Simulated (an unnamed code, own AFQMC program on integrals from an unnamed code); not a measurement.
# AlP (triplet): AFQMC on the coupled-cluster ladder at distance Al1–P2 = 1.729 Å, 6-31G, part 2 of 2

unnamed code, Gaussian basis, and an in-house AFQMC program on its integrals; all values are calculated; 6-31G, frozen cores. Earlier steps stand in the parts before.

### 14 Phaseless AFQMC, CISD trial on UHF

It reads the integrals that the CCSD(T) run on this determinant wrote.

The run is started by

```sh
afqmc ham --method phaseless --trial cisd --walkers 200 --populations 1 --least-time 40 --time-step 0.005 --steps-per-block 50 --equilibration-blocks 28 --max-blocks 300 --target-error 0.00034 --factor-cut 1e-05 --start spin_pure --seed 5908 --release-times 0.24,0.51,0.99,1.62,2.4 --release-step 0.03 --release-every 4 --taylor-order 6
```

Output:

```text
orbitals 16  electrons 5 3  factors 91 of 281
reference energy -582.39104103 Eh
CCSD correlation -0.07906510 Eh in 12 cycles, weight of the determinant in the CISD state 0.9013
energy of the start -582.470043 Eh
 block  time / (1/Eh)  mean weight  energy / Eh
     1     0.250  1.0001  -582.469746
     2     0.500  1.0001  -582.469925
     3     0.750  0.9995  -582.470427
     4     1.000  1.0005  -582.470905
     5     1.250  0.9995  -582.471528
     6     1.500  1.0002  -582.472454
     7     1.750  1.0004  -582.471918
     8     2.000  1.0004  -582.472192
     9     2.250  1.0002  -582.472334
    10     2.500  0.9998  -582.473107
    13     3.250  0.9995  -582.474998
    17     4.250  0.9999  -582.474643
    21     5.250  0.9997  -582.475300
    25     6.250  1.0001  -582.477062
    29     7.250  0.9999  -582.474584
    33     8.250  0.9999  -582.474519
    37     9.250  1.0004  -582.472173
    41    10.250  0.9995  -582.472524
    45    11.250  1.0006  -582.474653
    49    12.250  1.0003  -582.472724
    53    13.250  1.0001  -582.471392
    57    14.250  0.9998  -582.473525
    61    15.250  1.0000  -582.472882
    65    16.250  1.0004  -582.473141
    69    17.250  0.9994  -582.473556
    73    18.250  0.9989  -582.472513
    77    19.250  0.9999  -582.472107
    81    20.250  0.9998  -582.471205
    85    21.250  0.9996  -582.471902
    89    22.250  0.9994  -582.472165
    93    23.250  0.9998  -582.473050
    97    24.250  0.9992  -582.471951
   101    25.250  0.9999  -582.472527
   105    26.250  0.9999  -582.472147
   109    27.250  1.0003  -582.472475
   113    28.250  1.0000  -582.472523
   117    29.250  0.9998  -582.472498
   121    30.250  1.0002  -582.472614
   125    31.250  0.9998  -582.472281
   129    32.250  0.9998  -582.475328
   133    33.250  1.0000  -582.476814
   137    34.250  0.9996  -582.473566
   141    35.250  1.0007  -582.472134
   145    36.250  0.9998  -582.472527
   149    37.250  1.0001  -582.472595
   153    38.250  1.0006  -582.474763
   157    39.250  1.0005  -582.473557
   161    40.250  0.9998  -582.472478
   165    41.250  1.0000  -582.472545
   169    42.250  1.0008  -582.473770
   173    43.250  1.0000  -582.472203
   177    44.250  1.0001  -582.472296
   181    45.250  0.9996  -582.472748
   185    46.250  0.9997  -582.473132
blocks merged  error / Eh  count
     1  0.000084  160
     2  0.000107  80
     4  0.000124  40
     8  0.000136  20
    16  0.000125  10
released: time / (1/Eh)  energy / Eh  error  mean overlap
  0.24  -582.472958  0.000171  1.0053
  0.51  -582.473201  0.000143  1.0014
  0.99  -582.473200  0.000155  1.0104
  1.62  -582.473558  0.000188  1.0109
  2.40  -582.473687  0.000198  1.0163
energy -582.473000 +/- 0.000136 Eh
```

Energy -15849.8978 ± 0.0037 eV. Caveats: constraint bias not in the error.

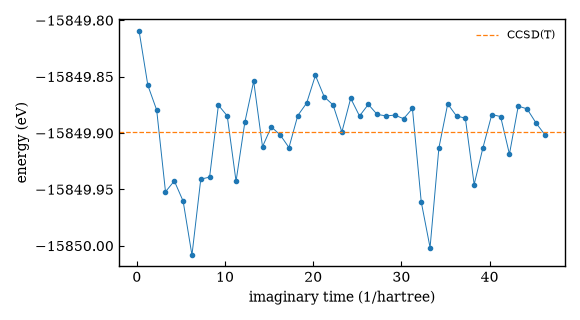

Block energies along the walk.

### 15 Phaseless AFQMC, single-determinant trial on UHF

It reads the integrals that the CCSD(T) run on this determinant wrote.

The run is started by

```sh
afqmc ham --method phaseless --trial hf --walkers 400 --populations 1 --least-time 40 --time-step 0.005 --steps-per-block 20 --equilibration-blocks 112 --max-blocks 600 --target-error 0.00102 --factor-cut 1e-05 --start spin_pure --seed 9753 --taylor-order 6
```

Output:

```text
orbitals 16  electrons 5 3  factors 91 of 281
reference energy -582.39104103 Eh
CCSD correlation -0.07906510 Eh in 12 cycles, weight of the determinant in the CISD state 0.9013
energy of the start -582.391094 Eh
 block  time / (1/Eh)  mean weight  energy / Eh
     1     0.100  1.0004  -582.399277
     2     0.200  0.9996  -582.405727
     3     0.300  1.0002  -582.411862
     4     0.400  1.0002  -582.415366
     5     0.500  1.0001  -582.422644
     6     0.600  1.0002  -582.428695
     7     0.700  1.0003  -582.431581
     8     0.800  1.0003  -582.434667
     9     0.900  1.0003  -582.437510
    10     1.000  1.0001  -582.441330
    13     1.300  1.0000  -582.452546
    25     2.500  1.0000  -582.460136
    37     3.700  0.9996  -582.460613
    49     4.900  1.0000  -582.463074
    61     6.100  1.0005  -582.472403
    73     7.300  0.9999  -582.477832
    85     8.500  0.9996  -582.475254
    97     9.700  0.9998  -582.475643
   109    10.900  1.0002  -582.471036
   121    12.100  1.0004  -582.470496
   133    13.300  0.9999  -582.473053
   145    14.500  1.0000  -582.474900
   157    15.700  1.0000  -582.463381
   169    16.900  0.9999  -582.467654
   181    18.100  1.0002  -582.472833
   193    19.300  1.0004  -582.470741
   205    20.500  1.0003  -582.468545
   217    21.700  1.0003  -582.465705
   229    22.900  1.0000  -582.456973
   241    24.100  1.0003  -582.465671
   253    25.300  1.0006  -582.476201
   265    26.500  0.9999  -582.472772
   277    27.700  0.9995  -582.474860
   289    28.900  1.0006  -582.466484
   301    30.100  0.9999  -582.467696
   313    31.300  1.0004  -582.471995
   325    32.500  0.9999  -582.480753
   337    33.700  0.9997  -582.470580
   349    34.900  1.0002  -582.463400
   361    36.100  0.9999  -582.463192
   373    37.300  1.0004  -582.467939
   385    38.500  1.0000  -582.458979
   397    39.700  0.9994  -582.465594
   409    40.900  1.0006  -582.480722
   421    42.100  1.0003  -582.476636
   433    43.300  0.9993  -582.470275
   445    44.500  0.9994  -582.472790
   457    45.700  1.0001  -582.472557
   469    46.900  1.0002  -582.475163
   481    48.100  1.0004  -582.476330
   493    49.300  0.9998  -582.467191
   505    50.500  0.9999  -582.471843
blocks merged  error / Eh  count
     1  0.000295  400
     2  0.000404  200
     4  0.000541  100
     8  0.000706  50
    16  0.000921  25
    32  0.000764  12
energy -582.470166 +/- 0.000921 Eh
```

Energy -15849.8207 ± 0.0251 eV. The run doesn't count as converged. Caveats: constraint bias not in the error; error not settled.

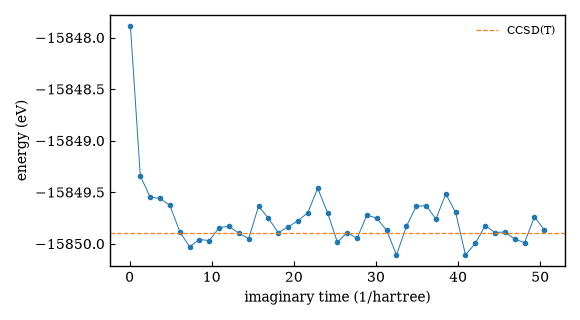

Block energies along the walk.

### 16 Free-projection AFQMC, CISD trial on UHF

It reads the integrals that the CCSD(T) run on this determinant wrote.

The run is started by

```sh
afqmc ham --method free --trial cisd --walkers 200 --time-step 0.03 --max-blocks 80 --target-error 0.00034 --factor-cut 1e-05 --seed 7553 --times 0,0.3,0.6,1.2,1.8,2.4,3.6,4.8,6 --taylor-order 8
```

Output:

```text
orbitals 16  electrons 5 3  factors 91 of 281
reference energy -582.39104103 Eh
CCSD correlation -0.07906510 Eh in 12 cycles, weight of the determinant in the CISD state 0.9013
repeat  energy at the last time / Eh  error
    10  -582.473823  0.000332
    20  -582.473736  0.000215
    30  -582.473584  0.000219
time / (1/Eh)  energy / Eh  error  mean overlap
  0.00  -582.470051  0.000067  1.1085
  0.30  -582.471406  0.000101  1.1069
  0.60  -582.472093  0.000114  1.1119
  1.20  -582.472814  0.000136  1.1183
  1.80  -582.473442  0.000149  1.1098
  2.40  -582.473606  0.000144  1.1092
  3.60  -582.473700  0.000171  1.1218
  4.80  -582.473874  0.000214  1.1310
  6.00  -582.473549  0.000215  1.1447
energy -582.473549 +/- 0.000215 Eh
```

Energy -15849.9127 ± 0.0058 eV. Caveats: remainder of the start not in the error.

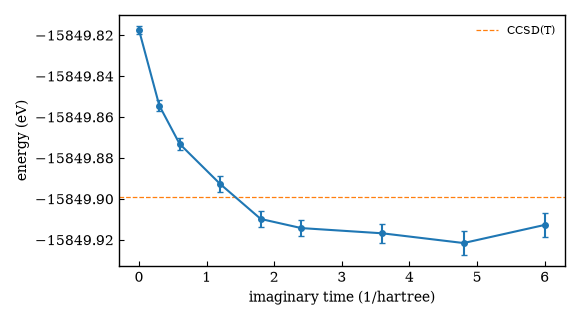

Energy against projection time, with error bars.

### 17 Phaseless AFQMC, CISD trial on UHF (settings varied)

It reads the integrals that the CCSD(T) run on this determinant wrote.

The run is started by

```sh
afqmc ham --method phaseless --trial cisd --walkers 20 --populations 1 --least-time 40 --time-step 0.02 --steps-per-block 25 --equilibration-blocks 6 --max-blocks 80 --target-error 0.00068 --factor-cut 1e-05 --start determinant --seed 8596 --release-times 0.3,0.6,0.9,1.2 --release-step 0.1 --release-every 2 --taylor-order 4
```

Output:

```text
orbitals 16  electrons 5 3  factors 91 of 281
reference energy -582.39104103 Eh
CCSD correlation -0.07906510 Eh in 12 cycles, weight of the determinant in the CISD state 0.9013
energy of the start -582.470106 Eh
 block  time / (1/Eh)  mean weight  energy / Eh
     1     0.500  0.9925  -582.469640
     2     1.000  0.9993  -582.469995
     3     1.500  1.0012  -582.469875
     4     2.000  1.0017  -582.470081
     5     2.500  0.9942  -582.472395
     6     3.000  1.0041  -582.473172
     7     3.500  1.0017  -582.471014
     8     4.000  1.0012  -582.473098
     9     4.500  0.9995  -582.476439
    10     5.000  0.9953  -582.474754
    11     5.500  1.0020  -582.471014
    13     6.500  1.0006  -582.474531
    15     7.500  0.9999  -582.471057
    17     8.500  1.0019  -582.473345
    19     9.500  0.9999  -582.471301
    21    10.500  0.9971  -582.469662
    23    11.500  0.9955  -582.473610
    25    12.500  1.0017  -582.470499
    27    13.500  0.9940  -582.471954
    29    14.500  0.9951  -582.470344
    31    15.500  1.0005  -582.470165
    33    16.500  1.0004  -582.472062
    35    17.500  1.0042  -582.470734
    37    18.500  1.0025  -582.471377
    39    19.500  1.0047  -582.468089
    41    20.500  1.0014  -582.473595
    43    21.500  1.0043  -582.471206
    45    22.500  0.9990  -582.470594
    47    23.500  1.0013  -582.476171
    49    24.500  0.9969  -582.476486
    51    25.500  0.9978  -582.473699
    53    26.500  1.0093  -582.471486
    55    27.500  0.9983  -582.474646
    57    28.500  1.0066  -582.484434
    59    29.500  0.9948  -582.471945
    61    30.500  0.9974  -582.472219
    63    31.500  0.9981  -582.472278
    65    32.500  0.9973  -582.471054
    67    33.500  0.9990  -582.469792
    69    34.500  1.0170  -582.469382
    71    35.500  1.0016  -582.473867
    73    36.500  1.0015  -582.471331
    75    37.500  1.0028  -582.470498
    77    38.500  0.9986  -582.472356
    79    39.500  0.9988  -582.472978
    81    40.500  1.0007  -582.472833
    83    41.500  0.9998  -582.469238
    85    42.500  0.9953  -582.473217
blocks merged  error / Eh  count
     1  0.000298  80
     2  0.000353  40
     4  0.000417  20
     8  0.000446  10
released: time / (1/Eh)  energy / Eh  error  mean overlap
  0.30  -582.472680  0.000324  1.0139
  0.60  -582.473402  0.000376  1.0052
  0.90  -582.473263  0.000409  1.0014
  1.20  -582.473392  0.000447  1.0050
energy -582.472559 +/- 0.000417 Eh
```

Energy -15849.8858 ± 0.0113 eV. Caveats: constraint bias not in the error.

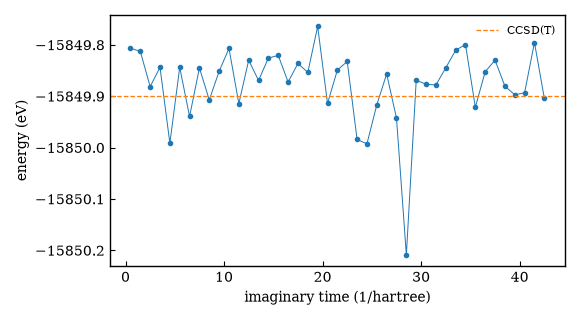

Block energies along the walk.

### 18 All levels side by side

The full CI on restricted orbitals is not used as the yardstick for these unrestricted rows.

On the UHF determinant, counted from CCSDTQ (a yardstick, not exact):

```tsv
level	energy (eV)	from CCSDTQ (kJ/mol)	statistical error (kJ/mol)
HF	-15847.6676	+217.6	
MP2	-15849.3772	+52.7	
CCSD	-15849.8190	+10.0	
CCSD(T)	-15849.8992	+2.3	
CCSDT(Q)	-15849.9238	-0.1	
CCSDTQ	-15849.9231	0.0	
Phaseless AFQMC, CISD trial, step 0.005, 200 walkers	-15849.8978	+2.4	0.4
Free-projection AFQMC, CISD trial, step 0.03, 200 walkers	-15849.9127	+1.0	0.6
Phaseless AFQMC, CISD trial, step 0.02, 20 walkers	-15849.8858	+3.6	1.1
```

The functionals' totals stand on their own zeros and serve differences with other points: PBE -15870.057 eV; r2SCAN -15876.536 eV; PBE0 -15871.395 eV; B3LYP -15878.990 eV; wB97M-V -15876.999 eV; B2PLYP -15870.422 eV.

### 19 Results

What follows sums up all 2 parts.

| quantity | value |
| --- | --- |
| CCSD(T) on UHF from CCSDTQ | +2.3 kJ/mol |
| Phaseless AFQMC, CISD trial on UHF from CCSDTQ | +2.4 ± 0.4 kJ/mol |
| Free-projection AFQMC, CISD trial on UHF from CCSDTQ | +1.0 ± 0.6 kJ/mol |

What this shows: On UHF the phaseless walk with the CISD trial lies +2.4 kJ/mol from CCSDTQ, 7 times its error bar. Free projection has no constraint; at the last time it gives +1.0 ± 0.6 kJ/mol, and from a start that isn't spin pure other spins can mix in. Error bars are statistical and leave out the constraint, the time step and what remains of the start.
